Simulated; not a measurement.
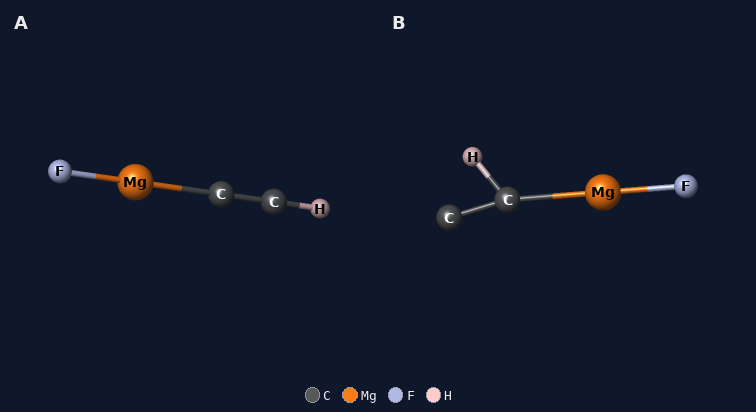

2 stationary structures of one formula. Geometries: PBE-D4/def2-SVP. Electronic energies: PBE-D4/def2-SVP, without zero-point energy. No frequency run is at hand to confirm each as a minimum.

Rank them by energy, lowest first.

A is lowest (C∞v); B lies 1.847 eV above it.

Timing: of two timed runs behind this (inputs of 5 atoms), the shorter took 2.3 s of wall time and the longer 3.8 s, on 2 threads of Intel Xeon 6975P-C. The hosts were shared, so the times are rough. The program was a development build.
